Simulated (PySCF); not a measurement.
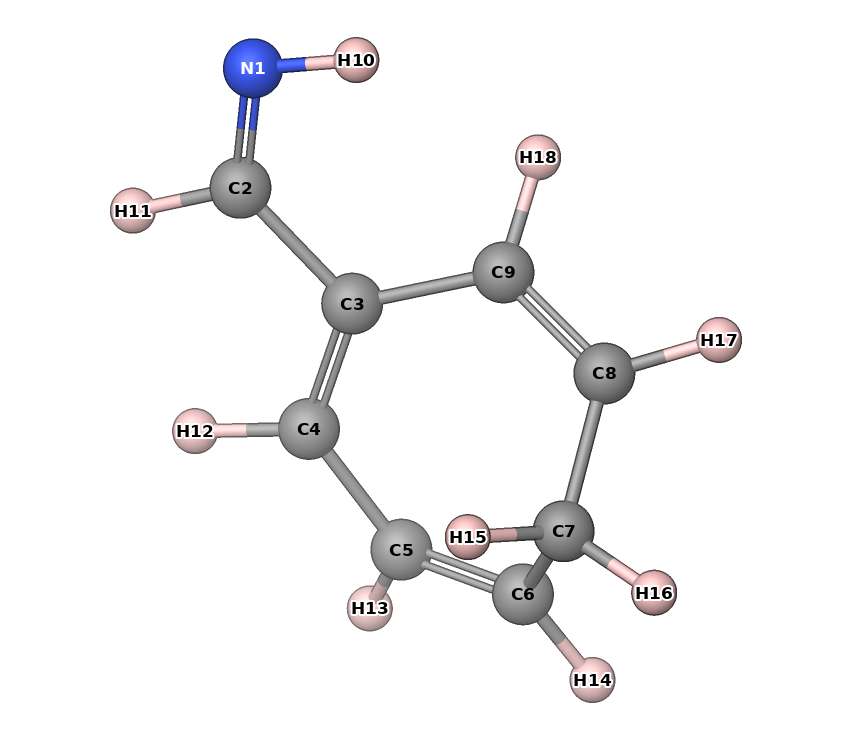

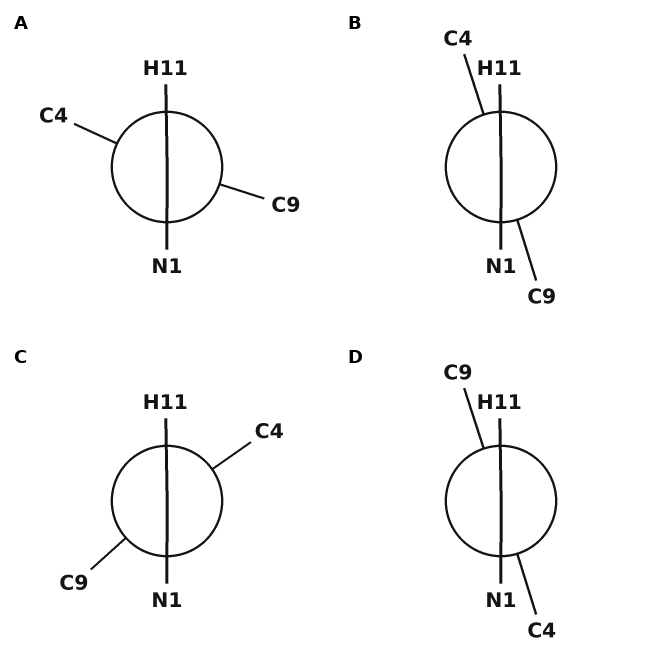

Atoms fade into the background with distance from the viewer. Bonds that would overlap in a projection are set slightly apart. The geometry was computed by an optimisation with PBE0-D3(BJ)/def2-SVP. No frequency run is at hand to confirm it as a minimum.

Q: Which Newman projection shows the view along C2–C3, with C2 in front?

A: B. The torsion angle N1–C2–C3–C4 is 175°, antiperiplanar (anti).

The PBE0-D3(BJ)/def2-SVP geometry optimisation behind this (18 atoms in its input) took 82 s of wall time on one thread of AMD EPYC 9R14, with a peak memory of 0.72 GiB. The host was shared, so the time is rough.
